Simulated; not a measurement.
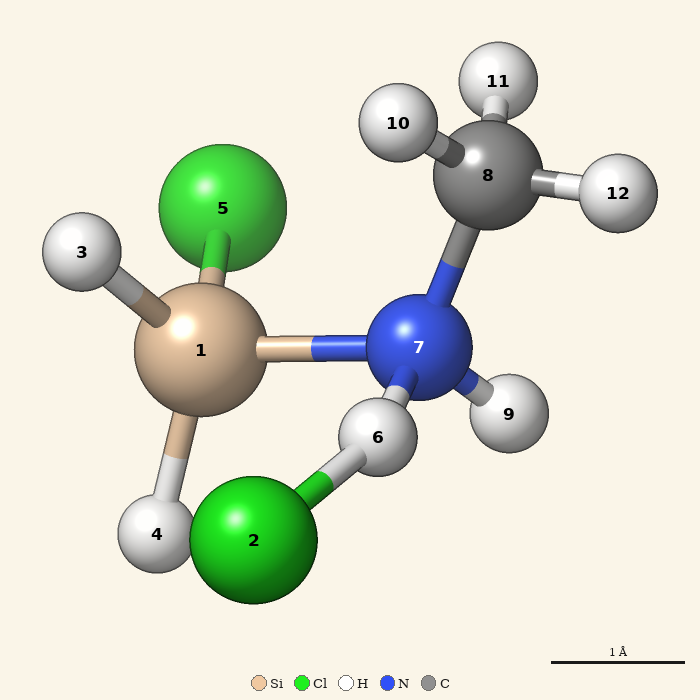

Orthographic view with a scale bar. Computed geometry: PBE0-D4/def2-TZVP saddle-point search.

Give an XYZ file in the frame of the picture: x to the right, y up, z towards the viewer, origin at the mean of the atomic positions.

```xyz
12
CH7Cl2NSi
Si  -1.14  -0.34  -0.77
Cl  -0.74  -1.78   1.98
H   -2.04   0.40   0.12
H   -1.47  -1.73  -1.11
Cl  -0.98   0.73  -2.52
H    0.19  -1.00   0.92
N    0.51  -0.32  -0.04
C    1.03   0.98   0.41
H    1.18  -0.82  -0.61
H    0.35   1.37   1.17
H    1.10   1.68  -0.42
H    2.01   0.84   0.87
```

The run behind this (12 atoms in its input) took 5.8 s of wall time on 8 threads of Arm Neoverse V2. The host was shared, and the program was a development build.
